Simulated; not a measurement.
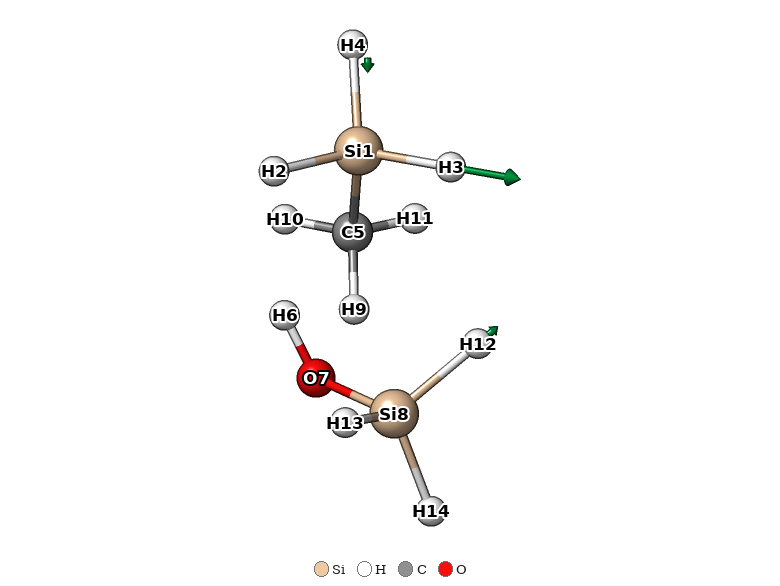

The arrows show one normal mode. Harmonic vibrations computed with RKS PBE0-D4/def2-TZVP at a stationary point of the same level.

Describe the motion.

Answer. Mostly Si–H stretching.

At what wavenumber does it lie?

Answer. 2227 cm⁻¹; it is mode 31 of 36 counted from the lowest.

Time and hardware: the PBE0-D4/def2-TZVP vibrational analysis behind this (14 atoms in its input) took 1.8 min on 8 threads of Arm Neoverse V1. The host was shared, so the time is rough. The program was a development build.
